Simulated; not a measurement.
# Run report: CH$_{6}$FSSi (charge −1), geometry relaxation (part 2 of 2)

The same run, continued: CH$_{6}$FSSi, charge −1; RKS PBE0-D4/def2-SVPD. The input holds or restrains some coordinates.

Geometry of the input (Å):
```
F  -0.4321  -2.1028  -0.9809
C  -0.6872  -0.5064  0.0159
Si 0.8873  0.2736  -0.6218
S  -1.1722  1.3134  1.3123
H  -0.7106  -1.1217  0.8937
H  -1.6183  -0.3744  -0.5001
H  0.5994  1.5527  -1.2854
H  1.8184  0.5280  0.4940
H  1.6146  -0.5565  -1.5857
H  -0.2994  0.9941  2.2581
```

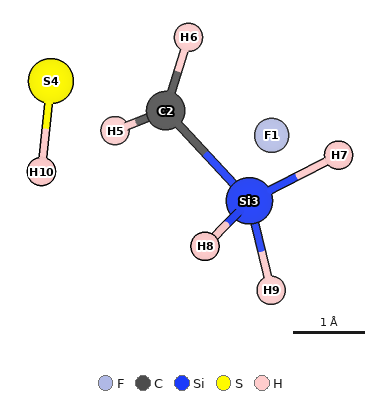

The geometry at step 14 of the log (ball-and-stick view, seen at a tilt; atoms are numbered from 1 in the order of the input).

Trajectory as extended XYZ, continued
```
10
Properties=species:S:1:pos:R:3:forces:R:3 step=6 energy=-22545.57434
F    -0.4110   -2.0381   -1.0376    0.0321  -0.2177  -0.1648
C    -0.6998   -0.4963    0.0331   -0.0143   0.1253   0.1195
Si    0.8758    0.2408   -0.6308    0.0368   0.0244  -0.0109
S    -1.1635    1.3231    1.3379   -0.0653   0.0849   0.0217
H    -0.7177   -1.1593    0.8914   -0.0049  -0.0023   0.0029
H    -1.6435   -0.3691   -0.4888   -0.0087   0.0088  -0.0028
H     0.5845    1.5219   -1.3570    0.0002  -0.0173   0.0032
H     1.8123    0.5668    0.4996   -0.0074   0.0009  -0.0116
H     1.6719   -0.6025   -1.5826   -0.0051   0.0021   0.0129
H    -0.3093    1.0127    2.3348    0.0366  -0.0092   0.0299
10
Properties=species:S:1:pos:R:3:forces:R:3 step=7 energy=-22545.57545
F    -0.4181   -2.0175   -1.0652    0.0291  -0.2350  -0.1819
C    -0.7042   -0.4958    0.0347   -0.0286   0.1403   0.1607
Si    0.8736    0.2362   -0.6268    0.0573   0.0551  -0.0177
S    -1.1644    1.3117    1.3570   -0.0605   0.0594   0.0133
H    -0.7258   -1.1715    0.8832   -0.0025  -0.0004   0.0064
H    -1.6476   -0.3591   -0.4851   -0.0075   0.0126  -0.0125
H     0.5733    1.4978   -1.3843    0.0060  -0.0256   0.0111
H     1.7947    0.6013    0.5058   -0.0125  -0.0045  -0.0220
H     1.6954   -0.6170   -1.5476   -0.0134   0.0013   0.0155
H    -0.2770    1.0140    2.3286    0.0326  -0.0031   0.0272
10
Properties=species:S:1:pos:R:3:forces:R:3 step=8 energy=-22545.57692
F    -0.4424   -1.9703   -1.1325    0.0389  -0.2515  -0.2128
C    -0.7120   -0.4995    0.0385   -0.0581   0.1720   0.2410
Si    0.8704    0.2285   -0.6160    0.0933   0.0864  -0.0390
S    -1.1718    1.2792    1.3995    0.0567  -0.0107   0.1056
H    -0.7414   -1.2047    0.8638    0.0027   0.0207  -0.0131
H    -1.6546   -0.3378   -0.4762    0.0113   0.0129  -0.0211
H     0.5515    1.4451   -1.4420    0.0287  -0.0673   0.0410
H     1.7585    0.6784    0.5184   -0.0413  -0.0244  -0.0714
H     1.7447   -0.6495   -1.4668   -0.0515   0.0287   0.0440
H    -0.2029    1.0306    2.3134   -0.0808   0.0331  -0.0742
10
Properties=species:S:1:pos:R:3:forces:R:3 step=9 energy=-22545.57812
F    -0.4461   -1.9575   -1.1477    0.0406  -0.2591  -0.2169
C    -0.7116   -0.5005    0.0413   -0.0585   0.2082   0.2359
Si    0.8710    0.2279   -0.6146    0.0803   0.0486  -0.0442
S    -1.1794    1.2692    1.4112    0.0334  -0.0042   0.0693
H    -0.7410   -1.2120    0.8609    0.0026   0.0144  -0.0114
H    -1.6536   -0.3342   -0.4730    0.0125   0.0107  -0.0161
H     0.5535    1.4352   -1.4531    0.0177  -0.0551   0.0396
H     1.7583    0.6902    0.5146   -0.0413  -0.0170  -0.0554
H     1.7469   -0.6588   -1.4539   -0.0414   0.0330   0.0430
H    -0.1981    1.0405    2.3145   -0.0459   0.0205  -0.0438
10
Properties=species:S:1:pos:R:3:forces:R:3 step=10 energy=-22545.58115
F    -0.4757   -1.8898   -1.2297    0.0829  -0.2774  -0.2740
C    -0.7163   -0.5057    0.0484   -0.0822   0.3124   0.3307
Si    0.8710    0.2179   -0.6076    0.0520  -0.0077  -0.0170
S    -1.2018    1.2099    1.4796    0.1818  -0.0402   0.1324
H    -0.7527   -1.2528    0.8370    0.0047   0.0235  -0.0556
H    -1.6532   -0.3076   -0.4647    0.0150   0.0034   0.0135
H     0.5457    1.3701   -1.5163    0.0172  -0.0667   0.0235
H     1.7198    0.7785    0.5094   -0.0361  -0.0340  -0.0691
H     1.7902   -0.7053   -1.3588   -0.0576   0.0670   0.0570
H    -0.1271    1.0848    2.3028   -0.1777   0.0196  -0.1413
10
Properties=species:S:1:pos:R:3:forces:R:3 step=11 energy=-22545.58462
F    -0.4797   -1.8014   -1.3051    0.1121  -0.3154  -0.3675
C    -0.7255   -0.5045    0.0605   -0.0892   0.4395   0.5090
Si    0.8668    0.2087   -0.5993    0.0743  -0.0954  -0.1135
S    -1.2229    1.1551    1.5524    0.4742  -0.1035   0.2567
H    -0.7656   -1.2933    0.8109   -0.0016   0.0886  -0.1121
H    -1.6565   -0.2779   -0.4515    0.0128  -0.0136   0.0299
H     0.5402    1.2920   -1.5944    0.0363  -0.1077   0.0890
H     1.6891    0.8620    0.4938   -0.0812  -0.0411  -0.1102
H     1.8225   -0.7529   -1.2597   -0.0848   0.1315   0.1048
H    -0.0686    1.1122    2.2925   -0.4529   0.0171  -0.2862
10
Properties=species:S:1:pos:R:3:forces:R:3 step=12 energy=-22545.59937
F    -0.4629   -1.7204   -1.3533    0.1474  -0.3436  -0.5101
C    -0.7384   -0.4905    0.0674   -0.0794   0.5217   0.8254
Si    0.8602    0.1938   -0.6067    0.1209  -0.1331  -0.1984
S    -1.2362    1.0995    1.6332    0.6152  -0.1223   0.2314
H    -0.7805   -1.3103    0.7869    0.0017   0.1332  -0.1780
H    -1.6656   -0.2490   -0.4437   -0.0167   0.0009   0.0370
H     0.5461    1.2177   -1.6734    0.0504  -0.1661   0.1467
H     1.6536    0.9324    0.4594   -0.1049  -0.0504  -0.1354
H     1.8546   -0.7950   -1.1726   -0.1309   0.1865   0.1358
H    -0.0311    1.1217    2.3028   -0.6036  -0.0269  -0.3544
10
Properties=species:S:1:pos:R:3:forces:R:3 step=13 energy=-22545.65823
F    -0.4240   -1.5406   -1.4309    0.3320  -0.4510  -0.8361
C    -0.7510   -0.4634    0.0988   -0.2744   0.7773   1.4587
Si    0.8527    0.1546   -0.6249    0.0804  -0.1511  -0.4414
S    -1.2708    1.0297    1.7505    0.9380  -0.3083   0.1076
H    -0.7890   -1.3461    0.7490   -0.0333   0.2795  -0.2358
H    -1.6788   -0.1934   -0.3949   -0.0165  -0.0502  -0.0330
H     0.5560    1.0777   -1.7970    0.1114  -0.2433   0.2853
H     1.5961    1.0401    0.3824   -0.1224  -0.1294  -0.1932
H     1.9096   -0.8639   -1.0322   -0.2276   0.2977   0.2149
H    -0.0011    1.1053    2.2993   -0.7876  -0.0210  -0.3269
10
Properties=species:S:1:pos:R:3:forces:R:3 step=14 energy=-22545.76830
F    -0.3318   -1.3719   -1.4721    0.4911  -0.7667  -1.4017
C    -0.7871   -0.4280    0.1118   -0.2284   1.0841   2.5035
Si    0.8175    0.1122   -0.6713    0.1832  -0.3234  -0.4432
S    -1.2525    0.9418    1.8823    0.5653  -0.4030  -0.3052
H    -0.8196   -1.3504    0.7114   -0.0272   0.3220  -0.3202
H    -1.7109   -0.1745   -0.3945   -0.1559   0.0933   0.0303
H     0.5779    0.9637   -1.9060    0.1323  -0.1387   0.2628
H     1.5285    1.0943    0.2814   -0.1295  -0.0828  -0.1482
H     1.9446   -0.9058   -0.8807   -0.2809   0.3388   0.1376
H     0.0331    1.1185    2.3378   -0.5500  -0.1235  -0.3158
10
Properties=species:S:1:pos:R:3:forces:R:3 step=15 energy=-22545.74373 accepted=F
F    -0.2756   -1.2026   -1.4670    0.3196  -1.8040  -2.4293
C    -0.7766   -0.3800    0.1700   -1.2580   1.2952   3.3423
Si    0.8034    0.0452   -0.7389    0.6719   0.5425   0.2367
S    -1.3335    0.8374    2.0235    1.3986  -0.5413  -0.7597
H    -0.8220   -1.3596    0.6746   -0.0607   0.3864  -0.2345
H    -1.7149   -0.0845   -0.2944    0.0148  -0.1182  -0.1585
H     0.6449    0.8788   -1.9898    0.1504   0.0216   0.0229
H     1.4666    1.1371    0.1424    0.0351  -0.1099  -0.0109
H     1.9929   -0.9440   -0.7549   -0.4302   0.3341   0.0076
H     0.0148    1.0721    2.2346   -0.8416  -0.0063  -0.0166
10
Properties=species:S:1:pos:R:3:forces:R:3 step=16 energy=-22545.83000
F    -0.3195   -1.3280   -1.4670    0.5595  -0.8992  -1.6752
C    -0.7842   -0.4115    0.1302   -0.5675   1.3665   2.5844
Si    0.8111    0.0949   -0.6978    0.0281  -0.1863  -0.1333
S    -1.2638    0.8800    1.9550    0.4645  -0.4863  -0.5775
H    -0.8308   -1.3556    0.6808   -0.0100   0.1635  -0.1443
H    -1.7084   -0.1325   -0.3662   -0.1072   0.0309   0.0138
H     0.6253    0.9188   -1.9464    0.0456  -0.0356   0.0831
H     1.4918    1.1187    0.2264   -0.0324   0.0038  -0.0559
H     1.9454   -0.9003   -0.8180   -0.0790   0.1019   0.0568
H     0.0329    1.1155    2.3031   -0.3015  -0.0590  -0.1520
10
Properties=species:S:1:pos:R:3:forces:R:3 step=17 energy=-22545.85267
F    -0.3135   -1.2894   -1.4759    0.5607  -0.9944  -1.8454
C    -0.7929   -0.4067    0.1360   -0.7158   1.5108   2.6760
Si    0.8055    0.0855   -0.7018   -0.0313  -0.0517  -0.0256
S    -1.2493    0.8059    2.0199    0.3451  -0.5025  -0.7370
H    -0.8421   -1.3683    0.6457   -0.0066   0.0390  -0.0393
H    -1.7248   -0.1088   -0.3408   -0.0004   0.0000  -0.0022
H     0.6641    0.8936   -1.9635    0.0263  -0.0046   0.0180
H     1.4672    1.1432    0.2017   -0.0195  -0.0098  -0.0103
H     1.9411   -0.9063   -0.7532   -0.0207   0.0334   0.0280
H     0.0446    1.1512    2.2320   -0.1379  -0.0201  -0.0622
10
Properties=species:S:1:pos:R:3:forces:R:3 step=18 energy=-22545.86403
F    -0.3228   -1.2592   -1.4923    0.5735  -0.9931  -1.9459
C    -0.8006   -0.4159    0.1411   -0.7463   1.4865   2.7815
Si    0.7998    0.0791   -0.6905   -0.0300  -0.0085   0.0245
S    -1.2084    0.7258    2.0795    0.2680  -0.4893  -0.8438
H    -0.8539   -1.3947    0.6143   -0.0014   0.0124  -0.0075
H    -1.7324   -0.0971   -0.3230    0.0080   0.0038   0.0074
H     0.6930    0.8965   -1.9483    0.0105   0.0069  -0.0122
H     1.4514    1.1380    0.2225   -0.0166  -0.0099   0.0003
H     1.9313   -0.9134   -0.7149    0.0048  -0.0041   0.0058
H     0.0425    1.2408    2.1117   -0.0706  -0.0047  -0.0103
10
Properties=species:S:1:pos:R:3:forces:R:3 step=19 energy=-22545.86455
F    -0.3432   -1.2324   -1.5167    0.5434  -0.9346  -2.0119
C    -0.7914   -0.4337    0.1472   -0.8054   1.4196   2.9273
Si    0.7926    0.0718   -0.6869    0.1897  -0.0262   0.0100
S    -1.1497    0.6516    2.1274    0.0529  -0.5587  -0.8544
H    -0.8575   -1.4282    0.5850    0.0041   0.0264   0.0050
H    -1.7177   -0.0744   -0.2907   -0.1058  -0.0196  -0.0357
H     0.7270    0.9020   -1.9424   -0.0319  -0.0132   0.0202
H     1.4296    1.1160    0.2498    0.0345   0.0424  -0.0229
H     1.9174   -0.9288   -0.6990    0.0046   0.0050  -0.0166
H    -0.0072    1.3560    2.0265    0.1141   0.0588  -0.0210
10
Properties=species:S:1:pos:R:3:forces:R:3 step=20 energy=-22545.86547
F    -0.3387   -1.2193   -1.5192    0.5611  -1.0031  -1.9838
C    -0.8069   -0.4290    0.1432   -0.6220   1.4619   2.8636
Si    0.8040    0.0671   -0.6748   -0.1332   0.0702  -0.0585
S    -1.1502    0.6543    2.1271    0.1271  -0.4788  -0.8750
H    -0.8549   -1.4184    0.5925   -0.0033  -0.0411   0.0010
H    -1.7476   -0.1021   -0.2989    0.0666   0.0379   0.0188
H     0.7195    0.9091   -1.9199    0.0184  -0.0033  -0.0165
H     1.4523    1.1200    0.2476    0.0028  -0.0493   0.0345
H     1.9246   -0.9386   -0.7076   -0.0152   0.0122   0.0224
H    -0.0022    1.3568    2.0100   -0.0023  -0.0064  -0.0065
10
Properties=species:S:1:pos:R:3:forces:R:3 step=21 energy=-22545.86786
F    -0.3383   -1.2303   -1.5140    0.5535  -0.9603  -1.9886
C    -0.7999   -0.4296    0.1452   -0.7150   1.4401   2.8692
Si    0.7997    0.0710   -0.6805   -0.0001  -0.0005  -0.0027
S    -1.1564    0.6556    2.1258    0.1551  -0.4810  -0.8753
H    -0.8566   -1.4209    0.5908   -0.0006   0.0023  -0.0033
H    -1.7335   -0.0874   -0.2974    0.0036  -0.0022  -0.0006
H     0.7167    0.9068   -1.9296   -0.0003  -0.0005  -0.0006
H     1.4490    1.1160    0.2494   -0.0002  -0.0005   0.0008
H     1.9223   -0.9314   -0.7069    0.0009   0.0010   0.0004
H    -0.0031    1.3502    2.0173    0.0031   0.0015   0.0008
```

Key numbers

```csv
quantity,value
outcome,converged under the restraints of the input
total energy,−22545.8679 eV
mean-field energy,−22545.6715 eV
dispersion energy,−0.1964 eV
SCF solution under orbital rotations,stable
"largest force (length of the vector) at the end, held atoms and coordinates included",3.289 eV/Å
hardware,"8 threads of Intel Xeon, 31 GiB of memory available, shared host"
wall time,17 s (CPU time 1.7 min)
peak memory,0.38 GiB
```
